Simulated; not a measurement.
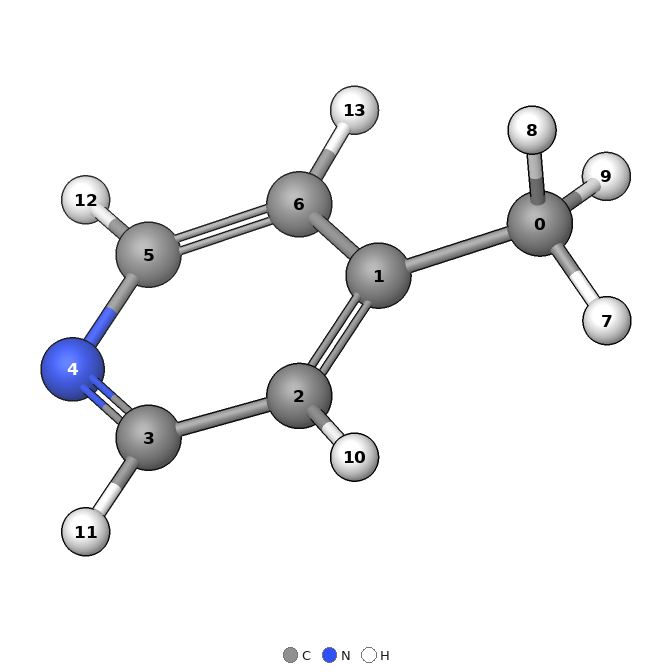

The picture shows the input geometry. Atoms are numbered from 0, in the order of the input.

Input file:

```yaml
crystal:
  periodic: [false, false, false]
  atoms:
    - {symbol: C, position_ang: [0.541879, -1.232762, 1.488819]}
    - {symbol: C, position_ang: [0.150074, -0.318247, 0.372449]}
    - {symbol: C, position_ang: [-0.655708, -0.749877, -0.674603]}
    - {symbol: C, position_ang: [-1.013804, 0.143315, -1.671669]}
    - {symbol: N, position_ang: [-0.629944, 1.414677, -1.698790]}
    - {symbol: C, position_ang: [0.142734, 1.825747, -0.699570]}
    - {symbol: C, position_ang: [0.554831, 1.011057, 0.342862]}
    - {symbol: H, position_ang: [0.606060, -2.268295, 1.150783]}
    - {symbol: H, position_ang: [-0.200695, -1.194984, 2.291739]}
    - {symbol: H, position_ang: [1.503440, -0.947130, 1.918310]}
    - {symbol: H, position_ang: [-1.001963, -1.776987, -0.717651]}
    - {symbol: H, position_ang: [-1.642385, -0.185006, -2.495366]}
    - {symbol: H, position_ang: [0.455074, 2.866279, -0.732319]}
    - {symbol: H, position_ang: [1.190406, 1.412204, 1.125015]}
basis:
  gaussian: {orbitals: "6-31G*"}
hamiltonian: {xc: {name: r2SCAN}, dispersion: d4}
md: {timestep: 1 fs, n_steps: 30, ensemble: nvt_langevin, temperature: 700, initial_velocities: maxwell_boltzmann, friction: 0.01, seed: 498}
```

Command:

```sh
dft run in.yaml --threads 2 --pin off --events-out ev --progress --plain --max-ram 32768MiB --backend cpu
```

Result (its end):

```
mean field -7820.24055334 eV, -287.3885395859 hartree, gradient 1.9e-5 eV, S^2 0.000000; 0 other end points of the search recorded, 0 dependent functions left out
the calculation of the forces begins
reference -7820.24056068 eV, -287.3885398557 hartree; 25, 25 occupied and 94, 94 virtual orbitals, 1466 factors
1466 factors; their error is unknown
mean field -7820.24055334 eV, -287.3885395859 hartree, gradient 1.9e-5 eV, S^2 0.000000; 1 other end points of the search recorded, 0 dependent functions left out
the calculation of the forces begins
reference -7820.24056068 eV, -287.3885398557 hartree; 25, 25 occupied and 94, 94 virtual orbitals, 1466 factors
md step    30: t =    30.00 fs  T =   270.1 K  F+E_penalty+E_count = -7820.33115812 eV  E_kin = 0.488836 eV  (50 SCF iters, 3 dispersion substeps)
Total energy: -7820.33116546 eV, -287.3918695198 hartree
Atom 0 at     0.530355    -1.147029     1.564813 Å, force    -1.171062     0.435719    -0.192898 eV/Å
Atom 1 at     0.292180    -0.324122     0.345975 Å, force    -0.904650    -0.917914    -1.274291 eV/Å
Atom 2 at    -0.453130    -0.811441    -0.767643 Å, force    -0.573329     1.018060    -0.343202 eV/Å
Atom 3 at    -0.867176     0.091466    -1.781523 Å, force     1.348379    -0.155012     2.810466 eV/Å
Atom 4 at    -0.644791     1.374419    -1.665981 Å, force     0.359751     2.708873    -0.692552 eV/Å
Atom 5 at     0.095910     1.860300    -0.667020 Å, force    -0.725790    -1.401011    -0.027740 eV/Å
Atom 6 at     0.631448     1.019654     0.308365 Å, force    -2.005568    -0.820385    -3.177721 eV/Å
Atom 7 at     0.573504    -2.192574     1.406546 Å, force     0.678500    -1.302465    -0.614390 eV/Å
Atom 8 at    -0.314616    -1.100565     2.243070 Å, force    -0.580669     0.534461     0.295984 eV/Å
Atom 9 at     1.352857    -0.771579     2.105227 Å, force     1.387795     0.216270     0.783250 eV/Å
Atom 10 at    -1.012741    -1.730764    -0.803581 Å, force     0.498775    -0.917967     0.402354 eV/Å
Atom 11 at    -1.566231    -0.073137    -2.532407 Å, force    -1.092636    -1.404469    -1.570291 eV/Å
Atom 12 at     0.045097     2.927206    -0.475599 Å, force     0.416889     0.292931    -0.383951 eV/Å
Atom 13 at     1.016723     1.547075     1.049771 Å, force     2.363615     1.712910     3.984982 eV/Å
Dipole moment:     0.049184    -0.280174     0.457649 e Å
```

Self-consistency was reached.

Time and hardware: the run behind this (14 atoms in its input) needed 2.2 min (wall time) on 2 threads of AMD EPYC 7R13. The host was shared with other jobs. The program was a development build.
